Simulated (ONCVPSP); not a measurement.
**Pseudopotential generation for zinc: ONCV, PBE**

Aim: build the potential from the settings below, then test how well it stands in for the atom: other configurations, scattering, ghost states and the plane-wave cutoff that it needs.

The numbers are computed with ONCVPSP 4.0.1.1 (patched build) (PBE, scalar-relativistic, spin-unpolarised reference atom).

## 1. Settings

The settings as typed:

* element: zinc (Zn, Z = 30)
* type: optimised norm-conserving Vanderbilt (ONCV)
* frozen core: [Ne]
* valence charge: 20
* reference configuration: 3s2 3p6 3d10 4s1.75 (charge +0.25)
* partial waves: 3s+4s: rc 1.05 bohr, ncon 4, nbas 8, qcut 9 1/bohr, 2 projectors; 3p: rc 1.05 bohr, ncon 4, nbas 7, qcut 13.2 1/bohr, 2 projectors, debl 2.1 Ha; 3d: rc 1.40 bohr, ncon 4, nbas 8, qcut 8.9 1/bohr, 2 projectors, debl 2.2 Ha
* local potential: polynomial inside 0.75 bohr (lpopt 4, dvloc0 3 Ha)
* core correction: Teter function fitted to the true core (icmod 2), fcfact 0.65

## 2. The generation run

Input file Zn.dat:

```
# ATOM AND REFERENCE CONFIGURATION
# atsym  z   nc   nv     iexc    psfile
  Zn 30.00    3    4        4      upf
#
#   n    l    f
    1    0    2.00
    2    0    2.00
    2    1    6.00
    3    0    2.00
    3    1    6.00
    3    2   10.00
    4    0    1.75
#
# PSEUDOPOTENTIAL AND OPTIMIZATION
# lmax
    2
#
#   l,   rc,      ep,       ncon, nbas, qcut
    0    1.05    0.00    4    8    9.00
    1    1.05    0.00    4    7   13.20
    2    1.40    0.00    4    8    8.90
#
# LOCAL POTENTIAL
# lloc, lpopt,  rc(5),   dvloc0
    4    4    0.75    3.00
#
# VANDERBILT-KLEINMAN-BYLANDER PROJECTORs
# l, nproj, debl
    0    2    1.00
    1    2    2.10
    2    2    2.20
#
# MODEL CORE CHARGE
# icmod, fcfact, rcfact
    2    0.65    1.20
#
# LOG DERIVATIVE ANALYSIS
# epsh1, epsh2, depsh
   -6.00    5.00    0.04
#
# OUTPUT GRID
# rlmax, drl
    6.00    0.01
#
# TEST CONFIGURATIONS
# ncnf
    4
# nvcnf
#   n    l    f
    4
    3    0    2.00
    3    1    6.00
    3    2   10.00
    4    0    2.00
#
    4
    3    0    2.00
    3    1    6.00
    3    2   10.00
    4    0    1.00
#
    4
    3    0    2.00
    3    1    6.00
    3    2   10.00
    4    0    0.00
#
    5
    3    0    2.00
    3    1    6.00
    3    2   10.00
    4    0    1.00
    4    1    1.00
#
```

The run is started by

```bash
$ oncvpsp.x < Zn.dat > Zn.out
```

Output in Zn.out (without the consistency checks and plot data):

```text
ONCVPSP  (Optimized Norm-Conservinng Vanderbilt PSeudopotential)
scalar-relativistic version 4.0.1.1, modified

#   n    l    f        energy (Ha)
    1    0    2.00    -3.5014731E+02
    2    0    2.00    -4.2649294E+01
    2    1    6.00    -3.6978859E+01
    3    0    2.00    -4.8318460E+00
    3    1    6.00    -3.1477595E+00
    3    2   10.00    -4.5505578E-01
    4    0    1.75    -2.8916845E-01

Reference configufation results
  iterations    31
  all-electron total energy (Ha)   -1.79595521D+03

Begin loop to  construct optimized pseudo wave functions
and semi-local pseudopoentials for all angular momenta

Calculating optimized projector #   1

 for l=   0

    Fraction of norm inside rc  0.915237
    Optimizing pswf for qcut=   9.02 a_B^-1,  ecut=  40.68 Ha
    Residual kinetic energy error=  3.96D-04 Ha

    Energy error per electron        Cutoff
         Ha          eV             Ha
         0.01000     0.27211       24.79
         0.00100     0.02721       36.35
         0.00010     0.00272      123.27
         0.00001     0.00027      167.76

Calculating optimized projector #   2

 for l=   0

    Fraction of norm inside rc  0.030846
    Optimizing pswf for qcut=   9.02 a_B^-1,  ecut=  40.68 Ha
    Residual kinetic energy error=  1.39D-04 Ha

    Energy error per electron        Cutoff
         Ha          eV             Ha
         0.01000     0.27211       10.52
         0.00100     0.02721       30.79
         0.00010     0.00272       42.70
         0.00001     0.00027      120.00

WARNING wellstate: negative energy specified for n= 4 l=  1
WARNING scattering state with energy  0.25000000
WARNING will be used for the first projector

   Wellstate for l =  1  n =  4
     eigenvalue =   0.2500
     asymptotic potential =   0.7500
     half-point radius =  2.6810

Calculating optimized projector #   1

 for l=   1

    Fraction of norm inside rc  0.877569
    Optimizing pswf for qcut=  13.19 a_B^-1,  ecut=  87.01 Ha
    Residual kinetic energy error=  1.16D-07 Ha

    Energy error per electron        Cutoff
         Ha          eV             Ha
         0.01000     0.27211       40.97
         0.00100     0.02721       52.61
         0.00010     0.00272       62.85
         0.00001     0.00027       71.90

Calculating optimized projector #   2

 for l=   1

    Fraction of norm inside rc  0.042854
    Optimizing pswf for qcut=  13.19 a_B^-1,  ecut=  87.01 Ha
    Residual kinetic energy error=  3.98D-08 Ha

    Energy error per electron        Cutoff
         Ha          eV             Ha
         0.01000     0.27211       30.19
         0.00100     0.02721       42.38
         0.00010     0.00272       53.23
         0.00001     0.00027       62.30

   Wellstate for l =  2  n =  5
     eigenvalue =   1.7449
     asymptotic potential =   2.2449
     half-point radius =  3.7053

Calculating optimized projector #   1

 for l=   2

    Fraction of norm inside rc  0.852126
    Optimizing pswf for qcut=   8.89 a_B^-1,  ecut=  39.48 Ha
    Residual kinetic energy error=  2.19D-03 Ha

    Energy error per electron        Cutoff
         Ha          eV             Ha
         0.01000     0.27211       35.09
         0.00100     0.02721       55.08
         0.00010     0.00272      120.77
         0.00001     0.00027      165.08

Calculating optimized projector #   2

 for l=   2

    Fraction of norm inside rc  0.071208
    Optimizing pswf for qcut=   8.89 a_B^-1,  ecut=  39.48 Ha
    Residual kinetic energy error=  2.63D-03 Ha

    Energy error per electron        Cutoff
         Ha          eV             Ha
         0.01000     0.27211       34.78
         0.00100     0.02721       48.23
         0.00010     0.00272      135.94
         0.00001     0.00027      158.00

Construct Vanderbilt / Kleinmman-Bylander projectors

B matrix Hermiticity error, ll=   0
   1   2    5.8226E-04

  Orthonormal projector coefficients  1.2206E+01  3.0300E+00

B matrix Hermiticity error, ll=   1
   1   2    4.7515E-04

  Orthonormal projector coefficients  1.2378E+00 -1.0832E+00

B matrix Hermiticity error, ll=   2
   1   2   -2.2566E-04

  Orthonormal projector coefficients -7.9995E+00 -3.8573E+00

Model core correction analysis
  based on d2Exc/dn_idn_j

d2excae - all-electron derivatives

   -4.420141D-02   -4.105860D-02   -3.014312D-02   -1.918636D-03
   -4.105876D-02   -3.953768D-02   -2.976202D-02   -2.281812D-03
   -3.014346D-02   -2.976222D-02   -2.756919D-02   -6.552747D-03
   -1.918468D-03   -2.281474D-03   -6.551243D-03   -3.531887D-02

d2excps - pseudofunction derivatives with no core correction

   -5.628661D-02   -4.525393D-02   -2.733903D-02   -2.946289D-03
   -4.525598D-02   -4.319997D-02   -2.878300D-02   -2.661130D-03
   -2.733910D-02   -2.878316D-02   -2.857639D-02   -6.172059D-03
   -2.946689D-03   -2.660828D-03   -6.170551D-03   -3.531208D-02

rms 2nd derivative error    3.674506E-03

amplitude prefactor, scale prefactor
   14.0867    1.1403

d2excps - pseudofunction derivatives with core correction

   -4.221567D-02   -4.095375D-02   -2.724506D-02   -2.032256D-03
   -4.095374D-02   -4.092414D-02   -2.880306D-02   -2.382875D-03
   -2.724517D-02   -2.880318D-02   -2.879566D-02   -6.156165D-03
   -2.032095D-03   -2.382552D-03   -6.154656D-03   -3.525309D-02

rms 2nd derivative error    1.284401E-03

Pseudoatom total energy -216.194021

Diagnostic tests using Vanderbilt-Kleinman-Bylander pseudopotentials
  1 or more projectors used as specified by nproj input data

   l    rcore       rmatch      e in        delta e   norm test  slope test

   0   1.0541857   1.0861931  -4.8318460   0.0000060   1.0002509   1.0002443
   0   1.0541857   1.0861931  -0.2891685   0.0000110   1.0000782   1.0000645

   1   1.0541857   1.0861931  -3.1477595   0.0000093   1.0002271   1.0002513
   1   1.0541857   1.0861931   0.2500000   0.0000749   1.0004386   1.0004386

   2   1.4048184   1.4474718  -0.4550558  -0.0000052   1.0001466   1.0001568
   2   1.4048184   1.4474718   1.7449442   0.0000401   1.0002284   1.0002284

 Testing for bound ghosts
   n   l    E NL Schr. Eq   E Basis Diag.   E Cutoff

   1   0       -4.831840       -4.831831    237.26
   2   0       -0.289157       -0.002322    237.26

   2   1       -3.147750       -3.147673    200.94

   3   2       -0.455061       -0.453763    174.80

 Testing for highly-localized positive-energy ghosts
       l    <radius>/rc     E Basis Diag.   E Cutoff

Test configuration 0

   n   l     f        eae           eps        diff
   1   0  2.0000 -350.14730600
   2   0  2.0000  -42.64929399
   2   1  6.0000  -36.97885884
   3   0  2.0000   -4.83184604   -4.83184005    5.99D-06
   3   1  6.0000   -3.14775947   -3.14775015    9.32D-06
   3   2 10.0000   -0.45505578   -0.45506099   -5.21D-06
   4   0  1.7500   -0.28916845   -0.28915749    1.10D-05

    Total energies and differences
      AE_ref= -1.79595521D+03  AE_tst= -1.79595521D+03  dif=  0.00D+00
      PS_ref= -2.16194021D+02  PS_tst= -2.16194021D+02  dif=  3.41D-13
      PSP excitation error= -3.41D-13

Test configuration 1

   n   l     f        eae           eps        diff
   1   0  2.0000 -350.06445616
   2   0  2.0000  -42.56792348
   2   1  6.0000  -36.89736575
   3   0  2.0000   -4.74920109   -4.74899548    2.06D-04
   3   1  6.0000   -3.06498485   -3.06489289    9.20D-05
   3   2 10.0000   -0.37265387   -0.37245712    1.97D-04
   4   0  2.0000   -0.21971926   -0.21974271   -2.34D-05

    Total energies and differences
      AE_ref= -1.79595521D+03  AE_tst= -1.79601874D+03  dif= -6.35D-02
      PS_ref= -2.16194021D+02  PS_tst= -2.16257567D+02  dif= -6.35D-02
      PSP excitation error=  7.52D-06

Test configuration 2

   n   l     f        eae           eps        diff
   1   0  2.0000 -350.42135238
   2   0  2.0000  -42.91734076
   2   1  6.0000  -37.24740084
   3   0  2.0000   -5.10449800   -5.10540468   -9.07D-04
   3   1  6.0000   -3.42081080   -3.42122430   -4.14D-04
   3   2 10.0000   -0.72618666   -0.72698875   -8.02D-04
   4   0  1.0000   -0.51441851   -0.51424233    1.76D-04

    Total energies and differences
      AE_ref= -1.79595521D+03  AE_tst= -1.79565534D+03  dif=  3.00D-01
      PS_ref= -2.16194021D+02  PS_tst= -2.15894191D+02  dif=  3.00D-01
      PSP excitation error=  3.31D-05

Test configuration 3

   n   l     f        eae           eps        diff
   1   0  2.0000 -350.83756540
   2   0  2.0000  -43.32207430
   2   1  6.0000  -37.65307431
   3   0  2.0000   -5.51656336   -5.51964688   -3.08D-03
   3   1  6.0000   -3.83325218   -3.83486501   -1.61D-03
   3   2 10.0000   -1.13393886   -1.13639037   -2.45D-03

    Total energies and differences
      AE_ref= -1.79595521D+03  AE_tst= -1.79497759D+03  dif=  9.78D-01
      PS_ref= -2.16194021D+02  PS_tst= -2.15216682D+02  dif=  9.77D-01
      PSP excitation error=  2.76D-04

Test configuration 4

   n   l     f        eae           eps        diff
   1   0  2.0000 -350.14717402
   2   0  2.0000  -42.64629352
   2   1  6.0000  -36.97601048
   3   0  2.0000   -4.83172740   -4.83238310   -6.56D-04
   3   1  6.0000   -3.14775197   -3.14805412   -3.02D-04
   3   2 10.0000   -0.45364362   -0.45410170   -4.58D-04
   4   0  1.0000   -0.27200652   -0.27195441    5.21D-05
   4   1  1.0000   -0.07720344   -0.07718448    1.90D-05

    Total energies and differences
      AE_ref= -1.79595521D+03  AE_tst= -1.79583182D+03  dif=  1.23D-01
      PS_ref= -2.16194021D+02  PS_tst= -2.16070629D+02  dif=  1.23D-01
      PSP excitation error= -1.66D-06
```

It took 5.6 s on 1 thread of Neoverse-N1, shared host.

The projector energies used in the p channel were -3.148, 0.250 Ha; the program set a typed value aside.

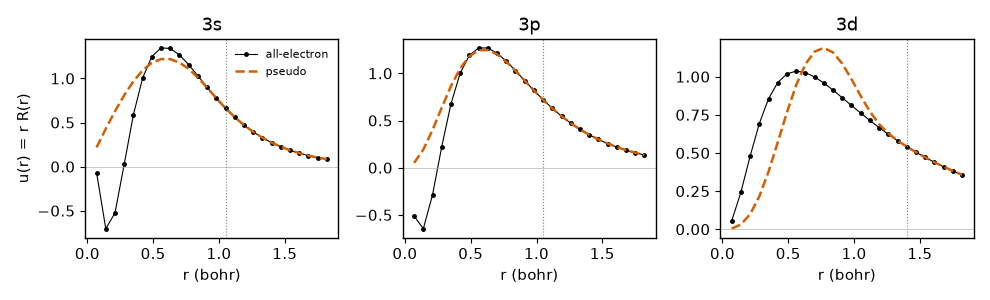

Bound waves of the atom and their pseudo partners (3s, 3p, 3d), with the matching radii dotted. The curves join 26 sampled radii, too few to resolve the innermost nodes.

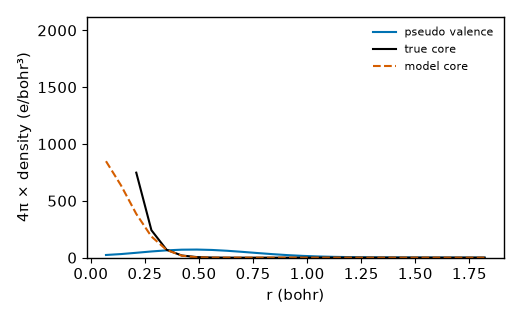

Valence density, true core and model core. The true core is left out near the nucleus, where the program caps it.

## 3. The configuration tests of the same run

Energies count from the reference configuration 3s2 3p6 3d10 4s1.75; the error is all-electron less pseudo.

```tsv
valence configuration	charge	ΔE all-electron (eV)	error AE − PS (meV)
3s2 3p6 3d10 4s2	0	-1.729	+0.2
3s2 3p6 3d10 4s1	+1	8.160	+0.9
3s2 3p6 3d10 4s0	+2	26.602	+7.5
3s2 3p6 3d10 4s1 4p1	0	3.358	0.0
```

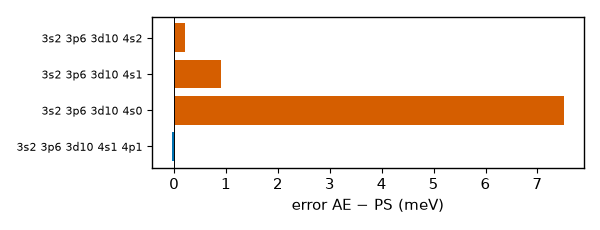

Error of the potential in each test configuration.

## 4. Does it scatter like the atom?

Taken from the files of the generation run. The phase is arctan(r·R′/R) of the radial function R, unwrapped, with energies in Ha. A pole is an energy at which the radial function vanishes at the test radius. The pseudo phase is shifted by a multiple of π to meet the all-electron one at the reference energy. Levels narrower than the energy grid can be missing from the poles. The last column is the largest difference on the grid between −0.5 and +0.5 Ha.

| channel | radius (bohr) | reference (Ha) | poles AE | poles PS | window around the reference with phases within 0.05 rad (Ha) | largest difference near zero (rad) |
| --- | --- | --- | --- | --- | --- | --- |
| s | 1.07 | -0.29 | -3.54 | -3.54 | the whole range | 0.000 |
| p | 1.07 | -3.15 | -1.69 | -1.69 | the whole range | 0.000 |
| d | 1.42 | -0.46 | 0.06 | 0.06 | the whole range | 0.000 |

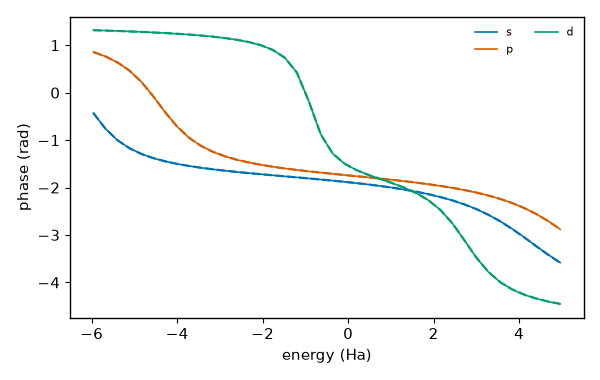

All-electron (solid) and pseudo (dashed) phases against energy.

## 5. Plane-wave cutoff and ghosts

From the same output: the cutoffs (Ha) at which the residual kinetic energy of the hardest occupied pseudo-wave falls to 1 and 0.1 mHa per electron are 55 Ha and 123 Ha.

The program's own ghost test: no bound ghost flagged; no localised positive-energy state flagged.

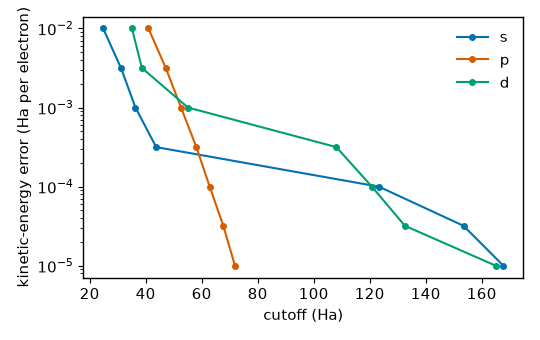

Convergence profile of the first projector's wave in each channel.

## 6. Results

| quantity | value |
| --- | --- |
| cutoffs for 1 and 0.1 mHa per electron, occupied waves | 55 Ha and 123 Ha |
| bound ghosts | none found |
| GHOST(+) flags | none at low energy |
| largest test error (AE − PS) | +7.5 meV, for 3s2 3p6 3d10 4s0 |
| largest phase difference near zero energy, channels read | 0.000 rad |
| rms error of d²Exc/dn², without and with the model core | 3.67 and 1.28 mHa |
| projector energies reset by the program | p: -3.148, 0.250 Ha |

In words: The worst unpolarised test, 3s2 3p6 3d10 4s0, is off by 7.5 meV on 26.6 eV; by total energies transferability rates as good. It counts as hard, with 55 Ha needed at the looser tolerance. No bound ghost shows below the valence levels. Near zero energy the phases of the channels with partial waves agree within 0.001 rad. These are tests on the free atom; a crystal test is still owed.
